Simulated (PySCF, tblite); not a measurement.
**C6H7Se radical: geometry, infrared bands and EPR parameters**

Wanted: the infrared bands and EPR parameters of C6H7Se radical (`[CH2][Se]C1=CC=CC1`), by calculation.

Programs: tblite 0.8.0 and PySCF 2.14.0, with density-fitted response routines of our own. Each step states its level of theory. These are calculated values for one molecule in the gas phase, unless marked as measured. Atoms are numbered from 0 throughout.

## 1. The starting structure

14 atoms, charge 0, multiplicity 2; geometry from: force field or distance geometry start.

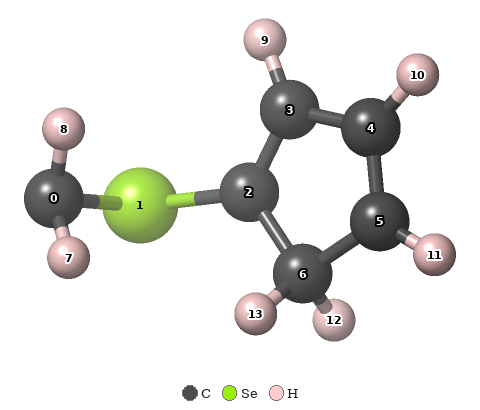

As it starts; carbon dark grey, selenium green, hydrogen pink, atoms numbered.

## 2. Geometry optimisation with GFN2-xTB

What the job is given:

```
{"job": {"kind": "relax", "xc": "GFN2-xTB", "basis": "xTB"}, "charge": 0, "multiplicity": 2}
C      2.765600     0.173000     0.801800
Se     1.536600    -1.150600     1.527200
C      0.082300    -0.452000     0.527100
C     -0.742300     0.507000     0.945600
C     -1.722700     0.767900    -0.073800
C     -1.488400    -0.020200    -1.119600
C     -0.302700    -0.891700    -0.852600
H      2.823200     0.072700    -0.295800
H      2.410300     1.192500     1.064200
H     -0.684400     0.987700     1.921400
H     -2.523800     1.494700    -0.026100
H     -2.071800    -0.026200    -2.025600
H     -0.600700    -1.964600    -0.841700
H      0.518200    -0.690600    -1.574300
```

Command:

```
> OMP_NUM_THREADS=1 python probes_run.py task.json out
```

This one command runs all jobs of the session in turn.

Output:

```text
step      E/eV     max force
  0    -528.91079    1.520
  1    -528.98432    1.118
  2    -529.03948    0.785
  3    -529.08831    0.568
  4    -529.11180    0.547
  5    -529.13141    0.500
  6    -529.14385    0.272
  7    -529.14940    0.204
  8    -529.15282    0.207
  9    -529.15654    0.177
 10    -529.15919    0.131
 11    -529.16100    0.103
 12    -529.16300    0.159
 13    -529.16635    0.230
 14    -529.17149    0.258
 15    -529.17813    0.269
 16    -529.18533    0.261
 17    -529.19381    0.370
 18    -529.20634    0.416
 19    -529.22316    0.401
 20    -529.23785    0.762
 21    -529.26053    0.450
 22    -529.27744    0.475
 23    -529.29464    0.407
 24    -529.31835    0.512
 25    -529.34940    0.659
 26    -529.38167    0.780
 27    -529.41198    0.691
 28    -529.44857    0.508
 29    -529.47742    0.439
 30    -529.49246    0.320
 31    -529.46825    1.149
 32    -529.50954    0.325
 33    -529.51642    0.288
 34    -529.54760    0.526
 35    -529.55932    0.328
 36    -529.57402    0.566
 37    -529.58854    0.254
 38    -529.59705    0.593
 39    -529.60670    0.391
 40    -529.61545    0.288
 41    -529.62236    0.277
 42    -529.63178    0.281
 43    -529.63824    0.205
 44    -529.64386    0.282
 45    -529.64668    0.183
 46    -529.64932    0.231
 47    -529.65168    0.198
 48    -529.65592    0.116
 49    -529.65835    0.117
 50    -529.66106    0.109
 51    -529.66263    0.094
 52    -529.66413    0.092
 53    -529.66532    0.079
 54    -529.66609    0.075
 55    -529.66664    0.074
 56    -529.66701    0.053
 57    -529.66750    0.035
 58    -529.66773    0.037
 59    -529.66800    0.044
 60    -529.66820    0.044
 61    -529.66844    0.036
 62    -529.66865    0.032
 63    -529.66882    0.033
 64    -529.66899    0.038
 65    -529.66923    0.042
 66    -529.66951    0.036
 67    -529.66969    0.020
 68    -529.66976    0.025
 69    -529.66980    0.025
 70    -529.66985    0.028
 71    -529.66996    0.023
 72    -529.67012    0.028
 73    -529.67028    0.035
 74    -529.67047    0.046
 75    -529.67068    0.046
 76    -529.67088    0.034
 77    -529.67101    0.024
 78    -529.67108    0.023
 79    -529.67117    0.024
 80    -529.67131    0.034
 81    -529.67151    0.031
 82    -529.67170    0.026
 83    -529.67180    0.018
 84    -529.67186    0.021
 85    -529.67193    0.028
 86    -529.67206    0.033
 87    -529.67226    0.049
 88    -529.67255    0.061
 89    -529.67296    0.061
 90    -529.67348    0.057
 91    -529.67405    0.056
 92    -529.67454    0.052
 93    -529.67489    0.044
 94    -529.67521    0.044
 95    -529.67565    0.047
 96    -529.67657    0.061
 97    -529.66751    0.464
 98    -529.67746    0.132
 99    -529.67820    0.069
100    -529.68008    0.138
101    -529.68098    0.212
102    -529.68392    0.096
103    -529.68767    0.117
104    -529.69070    0.177
105    -529.69385    0.157
106    -529.69694    0.195
107    -529.70419    0.199
108    -529.71098    0.213
109    -529.71959    0.346
110    -529.71703    0.624
111    -529.72824    0.257
112    -529.73364    0.222
113    -529.74479    0.311
114    -529.75430    0.401
115    -529.75837    0.249
116    -529.76252    0.215
117    -529.76624    0.250
118    -529.77118    0.379
119    -529.78029    0.192
120    -529.78654    0.138
121    -529.78888    0.181
122    -529.79097    0.251
123    -529.79293    0.219
124    -529.79504    0.162
125    -529.79706    0.101
126    -529.79798    0.115
127    -529.79924    0.105
128    -529.80038    0.148
129    -529.80174    0.098
130    -529.80334    0.094
131    -529.80506    0.145
132    -529.80595    0.157
133    -529.80740    0.088
134    -529.80876    0.086
135    -529.81020    0.141
136    -529.81210    0.124
137    -529.81411    0.123
138    -529.81563    0.055
139    -529.81611    0.094
140    -529.81623    0.090
141    -529.81653    0.036
142    -529.81667    0.046
143    -529.81691    0.066
144    -529.81717    0.054
145    -529.81755    0.066
146    -529.81809    0.051
147    -529.81858    0.047
148    -529.81882    0.032
149    -529.81889    0.027
150    -529.81894    0.012
151    -529.81897    0.008
```

Hardware: 1 thread of Arm Neoverse V1, shared host.

Step by step: (not every step is listed)

```csv
step,energy from step 0 (eV),largest force (eV/Å)
0,0.0000,1.5196
1,-0.0735,1.1182
2,-0.1287,0.7848
3,-0.1775,0.5681
4,-0.2010,0.5471
5,-0.2206,0.4997
6,-0.2331,0.2722
7,-0.2386,0.2037
8,-0.2420,0.2074
21,-0.3497,0.4497
34,-0.6368,0.5256
47,-0.7409,0.1983
60,-0.7574,0.0442
73,-0.7595,0.0347
86,-0.7613,0.0333
99,-0.7674,0.0688
112,-0.8229,0.2218
125,-0.8863,0.1008
138,-0.9048,0.0546
146,-0.9073,0.0514
147,-0.9078,0.0470
148,-0.9080,0.0324
149,-0.9081,0.0269
150,-0.9081,0.0117
151,-0.9082,0.0081
```

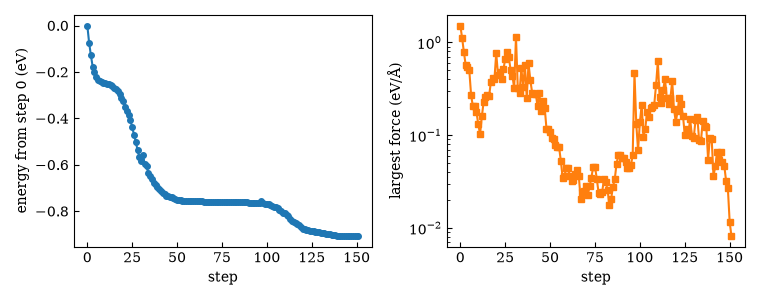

Energy and largest force along the relaxation.

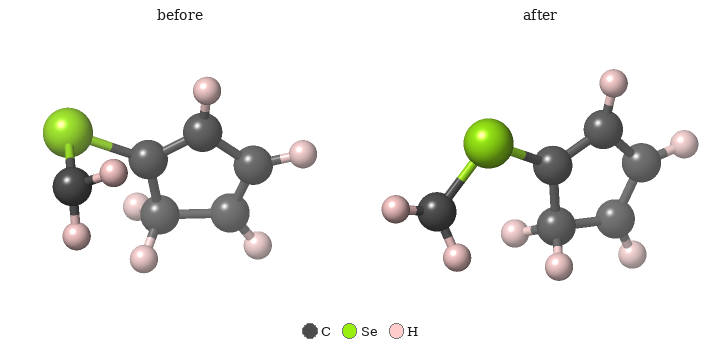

Before and after, at one scale.

Distances of close pairs at the start and the end, largest changes first:

```csv
bond,before (Å),after (Å),change (Å)
C0–Se1,1.946,1.825,-0.122
C0–H8,1.111,1.076,-0.035
C0–H7,1.104,1.076,-0.028
C2–C3,1.332,1.356,+0.024
C6–H12,1.114,1.093,-0.021
Se1–C2,1.898,1.877,-0.021
C6–H13,1.111,1.093,-0.018
C3–H9,1.089,1.075,-0.014
```

The end geometry stands in the next job.

## 3. Vibrational analysis with GFN2-xTB

What the job is given:

```
{"job": {"kind": "ir", "xc": "GFN2-xTB", "basis": "xTB"}, "charge": 0, "multiplicity": 2}
C      2.793568    -0.541865     0.415258
Se     1.619627     0.157524     1.624672
C      0.020618     0.173071     0.641006
C     -1.188123     0.585346     1.096324
C     -2.155380     0.443915     0.043601
C     -1.556705    -0.043827    -1.056530
C     -0.105473    -0.255583    -0.788459
H      3.801568    -0.643758     0.777527
H      2.666354    -0.316626    -0.629032
H     -1.405073     0.952295     2.083579
H     -3.195422     0.695463     0.150988
H     -2.009908    -0.260170    -2.006073
H      0.196146    -1.297054    -0.924059
H      0.517524     0.350798    -1.450969
```

Output:

```text
mode    cm-1     km/mol
  1      65.5      0.26
  2     159.1      1.00
  3     181.7      0.19
  4     276.7      1.03
  5     279.8      0.74
  6     326.3      1.01
  7     348.3     14.06
  8     497.7      3.88
  9     515.9     80.35
 10     713.9     26.64
 11     728.0     18.24
 12     782.7      2.68
 13     813.8      1.67
 14     819.8      3.03
 15     847.3     10.39
 16     864.9      0.01
 17     898.0      1.19
 18    1013.3     14.20
 19    1024.6      0.76
 20    1047.6      0.30
 21    1090.6      1.33
 22    1112.1      2.10
 23    1195.3      8.42
 24    1249.3      8.66
 25    1323.2      9.91
 26    1328.8      3.77
 27    1389.1     22.44
 28    1477.0     26.22
 29    1597.5      2.89
 30    2941.4      9.37
 31    2965.9      3.34
 32    3071.5     11.15
 33    3121.7      9.94
 34    3125.0     18.47
 35    3132.4     34.15
 36    3144.5     34.01
```

The strongest bands and the atoms that carry them (share of the mass-weighted mode):

```csv
cm⁻¹,km/mol,atoms
516,80.3,"H7 48 %, H8 28 %, C0 21 %"
714,26.6,"H11 54 %, H9 10 %"
728,18.2,"C0 71 %, Se1 14 %"
1389,22.4,"H12 41 %, H13 40 %"
1477,26.2,"C2 39 %, C3 31 %, C5 14 %"
3125,18.5,"H10 52 %, H9 29 %, H11 10 %"
3132,34.1,"H9 57 %, H11 20 %, H10 15 %"
3144,34.0,"H11 62 %, H10 25 %"
```

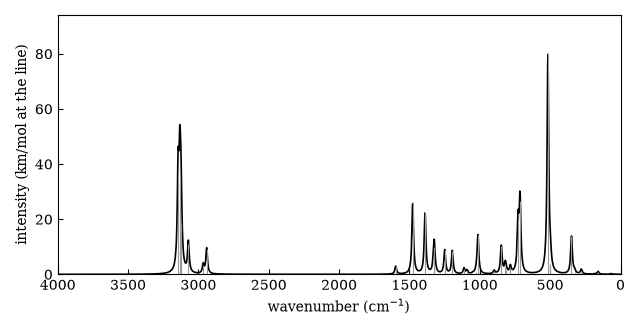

The infrared spectrum from these modes, unscaled. Lines are broadened to a width of 14 cm⁻¹ (Lorentzian).

## 4. g tensor and hyperfine couplings: B3LYP/def2-TZVP-core+pcH-1

The job, as its differences from that of step 3:

```diff
@@ -1,2 +1,2 @@
-{"job": {"kind": "ir", "xc": "GFN2-xTB", "basis": "xTB"}, "charge": 0, "multiplicity": 2}
+{"job": {"kind": "epr", "basis": "pcH-1"}, "charge": 0, "multiplicity": 2}
 C      2.793568    -0.541865     0.415258
```

Method: UKS B3LYP, def2-TZVP-core on Se, pcH-1 on C H, non-relativistic, mean-field spin-orbit, GIAO.

Output:

```text
UKS, coarse grid
  cycle   1  E = -2634.26939120  |g| = 1.50e+00
  cycle   2  E = -2634.17663564  |g| = 8.44e-01
  cycle   3  E = -2634.24583062  |g| = 5.50e-01
  cycle   4  E = -2634.36600462  |g| = 1.19e-01
  cycle   5  E = -2634.37334173  |g| = 4.26e-02
  cycle   6  E = -2634.37428295  |g| = 1.39e-02
  cycle   7  E = -2634.37441163  |g| = 4.42e-03
  cycle   8  E = -2634.37442236  |g| = 2.47e-03
  cycle   9  E = -2634.37442921  |g| = 9.13e-04
UKS, final grid
  cycle   1  E = -2634.37444516  |g| = 1.29e-03
  cycle   2  E = -2634.37444360  |g| = 2.20e-03
  cycle   3  E = -2634.37444604  |g| = 1.84e-04
  cycle   4  E = -2634.37444607  |g| = 7.25e-05
  cycle   5  E = -2634.37444608  |g| = 5.51e-05
  cycle   6  E = -2634.37444609  |g| = 2.98e-05
E = -2634.37444609 Eh   <S^2> = 0.7613 (exact 0.7500)
g shifts (ppm)      1          2          3
  rmc          -170       -170       -170
  gc             -6         50         29
  oz_so        -825       2097      27951
  total        -999       1977      27811
hyperfine (MHz)  atom isotope    a_iso     a_fc   dipolar eigenvalues
    0   13C     152.44     150.48    -64.31    -63.23    127.53
    1  77Se      -4.28       8.45   -123.36    -91.19    214.55
    2   13C      -7.28      -7.13    -12.17      4.87      7.30
    3   13C      10.29      10.39     -9.06     -8.74     17.80
    4   13C      -7.96      -7.98     -6.02      2.94      3.08
    5   13C       7.46       7.58     -7.26     -6.71     13.97
    6   13C      -1.35      -1.36     -0.69     -0.31      1.00
    7    1H     -40.80     -41.30    -29.54     -2.54     32.08
    8    1H     -20.11     -20.54    -29.55     -2.02     31.56
    9    1H      -7.23      -7.21     -3.06     -0.77      3.83
   10    1H       2.45       2.45     -0.96     -0.19      1.15
   11    1H      -5.92      -5.91     -3.47     -0.33      3.80
   12    1H       0.00      -0.01     -2.72     -2.24      4.96
   13    1H       1.54       1.51     -1.96     -1.69      3.65
```

Run time: 3 min. Hardware: 1 thread of Arm Neoverse V1, shared host; peak memory 1.3 GiB.

Principal g values 2.00132, 2.00430, 2.03013; g(iso) = 2.01192, against 2.00232 for a free electron.

Hyperfine couplings; where a row names several nuclei, a(iso) is their mean (it holds for fast rotation or exchange) and the dipolar term the largest among them:

```csv
nuclei,isotope,a(iso) (MHz),"a(iso) (G, at g = 2.0023)",largest dipolar term (MHz)
C0,13C,152.4,54.4,127.5
"H7, H8",1H,-30.5,-10.9,32.1
C3,13C,10.3,3.7,17.8
C4,13C,-8.0,-2.8,-6.0
C5,13C,7.5,2.7,14.0
C2,13C,-7.3,-2.6,-12.2
H9,1H,-7.2,-2.6,3.8
H11,1H,-5.9,-2.1,3.8
Se1,77Se,-4.3,-1.5,214.5
H10,1H,2.5,0.9,1.2
C6,13C,-1.3,-0.5,1.0
"H12, H13",1H,0.8,0.3,5.0
```

Mulliken spin populations:

C0 0.82; Se1 0.17; C2 -0.08; C3 0.11; C4 -0.05; C5 0.09; C6 0.00; H7 -0.03; H8 -0.02; H9 0.00; H10 0.00; H11 0.00; H12 0.00; H13 0.00

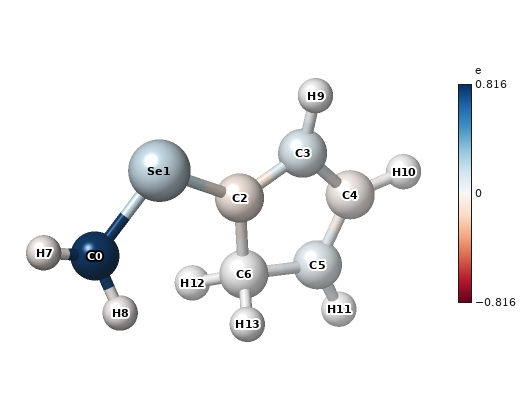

Mulliken spin populations, as colours on the atoms.

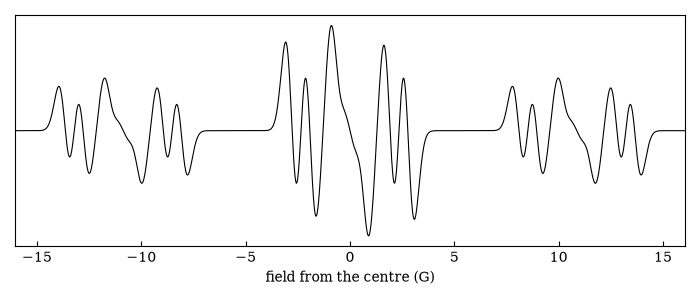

First-order isotropic spectrum (first derivative, main isotopes with spin only, couplings over 0.8 MHz, Gaussian width 0.3 G; couplings of the frozen geometry, rotation of groups not averaged beyond the rows shown).

Orbitals, density, ELF and potential are computed afterwards from the orbital file.

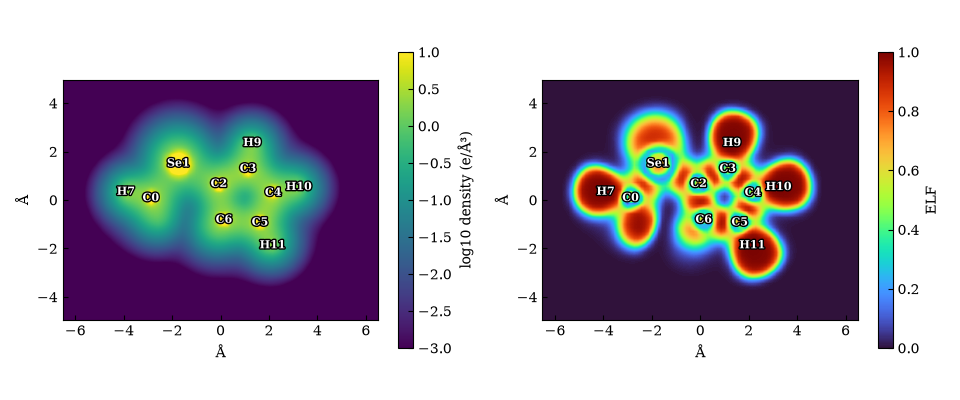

Density (left) and ELF (right) in a plane through or near 11 of the atoms.

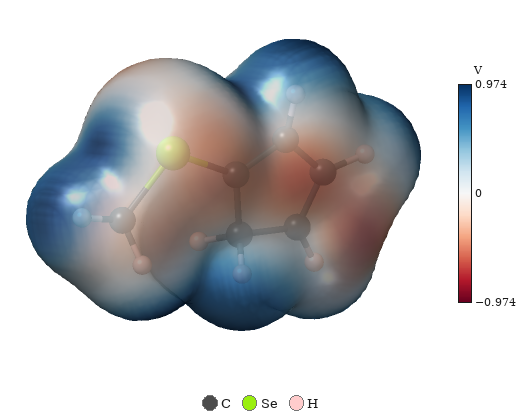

Electrostatic potential on the surface of density 0.002 e/bohr³; red is low, blue high. It runs from -0.75 V near C0 to 0.97 V near H13.

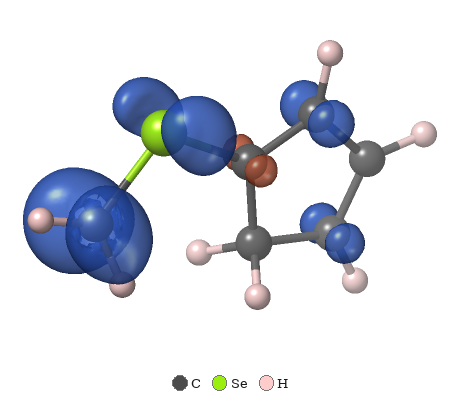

Spin density at ±0.04 e/Å³ (alpha excess blue, beta excess red).

## 5. What came out

| quantity | value |
| --- | --- |
| strongest single infrared mode (GFN2-xTB) | 516 cm⁻¹, 80 km/mol |
| zero-point energy (GFN2-xTB) | 65.0 kcal/mol |
| g(iso) (B3LYP) | 2.01192 |
| ⟨S²⟩ | 0.761 (exact 0.75) |
| largest a(iso) (averaged by class) | 13C on C0, 152.4 MHz |
| potential on the surface of density 0.002 e/bohr³, 1st and 99th percentile | -0.75 V and 0.97 V |

In words: Relaxing lowered the energy by 0.908 eV in 151 steps; the close pair that moved most is C0–Se1, from 1.946 to 1.825 Å. No mode is imaginary among the 36: a minimum at this level. The strongest single mode, at 516 cm⁻¹, is spread over several atoms, H7, H8, C0 among them. Unscaled tight-binding wavenumbers are off by several per cent, some by more. Its intensities can rank the bands wrongly. Most of the unpaired spin sits on C0 (0.82 e). The isotropic g lies 9.6 ppt above the free-electron value. The hyperfine terms hold no scalar relativity, which the heavier nuclei need. These values are for one conformer; the search (at its own cheap level) found 2 more, at 0.00, 0.54 kcal/mol (those within 0.05 may be mirror or relabelled copies), and measured spectra average over such forms.
